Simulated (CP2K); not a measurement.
**AM1 run of GeH3SO (SMILES [OH][GeH2][S])**

What is the vertical ionisation energy of GeH3SO at AM1? 

The calculation is run with CP2K 2026.2.

5 further runs of the same task are left out: 5 that didn't finish.

### Step 1. The structure to begin with

The species is GeH3SO (6 atoms), meant as a doublet with charge 0. SMILES: `[OH][GeH2][S]`. The shape comes from GFN2-xTB, which is rough for such elements, and wasn't checked as a minimum. This is one conformer, not always the lowest.

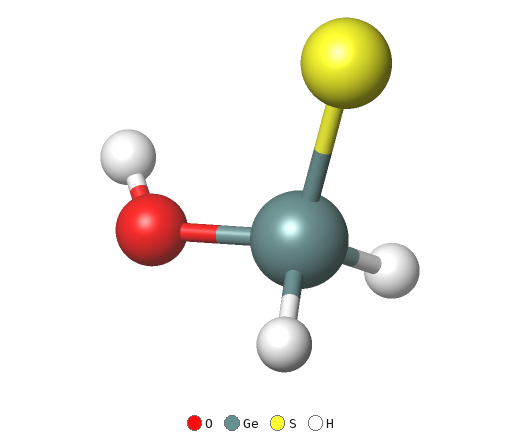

The structure, seen from a chosen angle (oxygen red, germanium teal, sulfur yellow, hydrogen white).

### Step 2. Energy and gradient at AM1

Input file molecule.xyz:

```xyz
6

O     -0.500140    -1.257100    -0.017950
Ge     0.365080     0.244480     0.126870
S     -1.055380     1.902770     0.126210
H     -1.224170    -1.327730    -0.636410
H      1.333260     0.374050    -1.032030
H      1.081350     0.063530     1.433300
```

Input file qs.inp:

```
&GLOBAL
  PROJECT_NAME qs
  RUN_TYPE ENERGY_FORCE
  PRINT_LEVEL MEDIUM
&END GLOBAL

&FORCE_EVAL
  METHOD QS
  &DFT
    CHARGE 0
    MULTIPLICITY 2
    LSD T
    &QS
      METHOD AM1
      EPS_DEFAULT 1.0E-10
      &SE
        &COULOMB
          CUTOFF [angstrom] 50
          RC_RANGE [angstrom] 0
        &END COULOMB
        &EXCHANGE
          CUTOFF [angstrom] 50
          RC_RANGE [angstrom] 0
        &END EXCHANGE
      &END SE
    &END QS
    &POISSON
      PERIODIC NONE
      POISSON_SOLVER ANALYTIC
    &END POISSON
    &SCF
      SCF_GUESS ATOMIC
      EPS_SCF 1.0E-07
      MAX_SCF 30
      &OT ON
        MINIMIZER DIIS
        PRECONDITIONER FULL_ALL
      &END OT
      &OUTER_SCF
        EPS_SCF 1.0E-07
        MAX_SCF 10
      &END OUTER_SCF
    &END SCF
    &PRINT
      &MOMENTS
        PERIODIC F
        REFERENCE COM
        MAX_MOMENT 1
      &END MOMENTS
      &MO_CUBES
        NLUMO 1
        NHOMO -1
        WRITE_CUBE F
      &END MO_CUBES
      &HIRSHFELD OFF
      &END HIRSHFELD
    &END PRINT
  &END DFT
  &SUBSYS
    &CELL
      ABC [angstrom] 18.6 19.2 18.5
      PERIODIC NONE
    &END CELL
    &TOPOLOGY
      COORD_FILE_NAME molecule.xyz
      COORD_FILE_FORMAT XYZ
      &CENTER_COORDINATES
      &END CENTER_COORDINATES
    &END TOPOLOGY
  &END SUBSYS
  &PRINT
    &FORCES ON
    &END FORCES
  &END PRINT
&END FORCE_EVAL
```

On the command line:

```bash
OMP_NUM_THREADS=1 cp2k.psmp -i qs.inp -o qs.out
```

What it wrote:

```text
CP2K| version string:                                       CP2K version 2026.2
[...]
 GLOBAL| Method name                                                        CP2K
[...]
 GLOBAL| Run type                                                   ENERGY_FORCE
[...]
                             - Atoms:                                          6
[...]
                             - Spherical basis functions:                     15
[...]
 Number of electrons:                                                         10
[...]
     1 OT DIIS     0.15E+00    0.0     0.18943796       -20.8312905140 -2.08E+01
[...]
    22 OT DIIS     0.15E+00    0.0     0.00000010       -23.4061065848 -8.55E-12
  *** SCF run converged in    22 steps ***
  Core-core repulsion energy [eV]:                            764.84792097507932
  Core Hamiltonian energy [eV]:                             -1042.93389536082896
  Two-electron integral energy [eV]:                         -717.65315296339099
  Electronic energy [eV]:                                   -1401.76047184252434
  Total energy [eV]:                                         -636.91255086744513
  Atomic reference energy [eV]:                               636.85072993527410
  Heat of formation [kcal/mol]:                                -1.42562467629438
[...]
 SE_DIPOLE| Moment [Debye]         -1.20354996       0.42988222       0.86095268
 SE_DIPOLE| Derivative [a.u.]       0.00000000       0.00000000       0.00000000
 *** WARNING in qs_scf_post_se.F:140 :: Printing of MO cube files not ***
 *** implemented for Semi-Empirical method.                           ***
 ENERGY| Total FORCE_EVAL ( QS ) energy [hartree]            -23.406106584839961
 FORCES| Atomic forces [hartree/bohr]
 FORCES|   Atom     x               y               z               |f|
 FORCES|      1 -4.06577401E-02 -7.86072898E-02 -2.75257138E-03   8.85422751E-02
 FORCES|      2  5.30749121E-02  3.91239645E-02  1.21793719E-04   6.59366797E-02
 FORCES|      3 -2.42646346E-02  3.01804824E-02 -3.27530641E-04   3.87264933E-02
 FORCES|      4  6.60445400E-03  9.55854815E-03  7.47335785E-05   1.16185301E-02
 FORCES|      5  2.11481984E-03  1.46504196E-03 -9.10891887E-03   9.46526354E-03
 FORCES|      6  3.12818871E-03 -1.72074721E-03  1.19924936E-02   1.25126511E-02
 FORCES| Sum    -5.55111512E-17 -2.46330734E-16  0.00000000E+00
 FORCES| Total atomic force                                       2.52508056E-16
[...]
```

Run time: 1.1 s. Hardware: 1 thread of Arm Neoverse V1, shared host.

### Step 3. The singlet cation

molecule.xyz is that of step 2.

Input file mol.inp:

```
&FORCE_EVAL
  METHOD QS
  &DFT
    CHARGE 1
    &QS
      METHOD AM1
      EPS_DEFAULT 1.0E-10
      &SE
        &COULOMB
          CUTOFF [angstrom] 50
          RC_RANGE [angstrom] 0
        &END COULOMB
        &EXCHANGE
          CUTOFF [angstrom] 50
          RC_RANGE [angstrom] 0
        &END EXCHANGE
      &END SE
    &END QS
    &POISSON
      PERIODIC NONE
      POISSON_SOLVER ANALYTIC
    &END POISSON
    &SCF
      SCF_GUESS ATOMIC
      EPS_SCF 1.0E-07
      MAX_SCF 150
      ADDED_MOS 4
      &DIAGONALIZATION
        ALGORITHM STANDARD
      &END DIAGONALIZATION
      &MIXING
        METHOD DIRECT_P_MIXING
        ALPHA 0.4
      &END MIXING
    &END SCF
    &PRINT
      &MOMENTS
        PERIODIC F
        REFERENCE COM
        MAX_MOMENT 1
      &END MOMENTS
      &MO ON
        ENERGIES T
        OCCUPATION_NUMBERS T
        NDIGITS 6
        &EACH
          QS_SCF 0
        &END EACH
        ADD_LAST NUMERIC
      &END MO
      &HIRSHFELD OFF
      &END HIRSHFELD
    &END PRINT
  &END DFT
  &SUBSYS
    &CELL
      ABC 18.6 19.2 18.5
      PERIODIC NONE
    &END CELL
    &TOPOLOGY
      COORD_FILE_NAME molecule.xyz
      COORD_FILE_FORMAT XYZ
      &CENTER_COORDINATES
      &END CENTER_COORDINATES
    &END TOPOLOGY
  &END SUBSYS
  &PRINT
    &FORCES ON
    &END FORCES
  &END PRINT
&END FORCE_EVAL

&GLOBAL
  PROJECT_NAME mol
  RUN_TYPE ENERGY_FORCE
  PRINT_LEVEL MEDIUM
&END GLOBAL
```

On the command line:

```bash
OMP_NUM_THREADS=1 cp2k.psmp mol.inp > mol.out
```

What it wrote:

```text
CP2K| version string:                                       CP2K version 2026.2
[...]
 GLOBAL| Method name                                                        CP2K
[...]
 GLOBAL| Run type                                                   ENERGY_FORCE
[...]
                             - Atoms:                                          6
[...]
                             - Spherical basis functions:                     15
[...]
 Number of electrons:                                                         18
[...]
     1 P_Mix/Diag. 0.40E+00    0.0     0.67281436       -20.0068662857 -2.00E+01
[...]
    49 DIIS/Diag.  0.52E-07    0.0     0.00000009       -22.9752027296 -2.13E-14
  *** SCF run converged in    49 steps ***
  Core-core repulsion energy [eV]:                            764.84792097507932
  Core Hamiltonian energy [eV]:                             -1006.28424017863006
  Two-electron integral energy [eV]:                         -767.50148290769641
  Electronic energy [eV]:                                   -1390.03498163247809
  Total energy [eV]:                                         -625.18706065739889
  Atomic reference energy [eV]:                               636.85072993527410
  Heat of formation [kcal/mol]:                               268.97062458838394
[...]
 SE_DIPOLE| Moment [Debye]         -0.26041269      -2.47800543       0.86997352
 SE_DIPOLE| Derivative [a.u.]       0.00000000       0.00000000       0.00000000
 ENERGY| Total FORCE_EVAL ( QS ) energy [hartree]            -22.975202729601982
 FORCES| Atomic forces [hartree/bohr]
 FORCES|   Atom     x               y               z               |f|
 FORCES|      1 -3.11178508E-02 -6.64916798E-02  1.07414714E-05   7.34129705E-02
 FORCES|      2  1.46471371E-02  3.92762192E-02 -1.29883613E-03   4.19386098E-02
 FORCES|      3 -1.12175981E-02  1.96487693E-02 -4.59334396E-04   2.26300603E-02
 FORCES|      4  1.77243527E-03  4.96258314E-03 -2.82455757E-03   5.97886977E-03
 FORCES|      5  1.34276001E-02  4.83998504E-03 -1.78321339E-02   2.28409916E-02
 FORCES|      6  1.24882764E-02 -2.23587688E-03  2.24041205E-02   2.57468601E-02
 FORCES| Sum     2.22044605E-16  5.89805982E-17 -1.17961196E-16
 FORCES| Total atomic force                                       2.58258323E-16
[...]
```

Wall time 0.32 s (1 thread of Arm Neoverse V1, shared host).

### Step 4. What came out

Level: AM1.

| quantity | value |
| --- | --- |
| doublet GeH3SO: total energy | -23.40611 Eh |
| doublet GeH3SO: dipole moment | 1.54 D |
| doublet GeH3SO: heat of formation at this unrelaxed shape | -1.4 kcal/mol |
| doublet GeH3SO: largest force on an atom | 4.553 eV/Å |
| singlet cation: total energy | -22.97520 Eh |
| singlet cation: HOMO energy | -15.71 eV |
| singlet cation: LUMO energy | -11.04 eV |
| singlet cation: HOMO–LUMO gap | 4.67 eV |
| singlet cation: heat of formation at this unrelaxed shape | 269.0 kcal/mol |
| singlet cation: largest force on an atom | 3.775 eV/Å |
| vertical ionisation energy (to the singlet cation) | 11.725 eV |

What this shows: Removing an electron at fixed nuclei costs 11.73 eV (270 kcal/mol). The largest force (doublet GeH3SO) is 4.55 eV/Å: the shape isn't a stationary point for this species at this level. Only the singlet of the ionised species was computed; a triplet could lie lower.
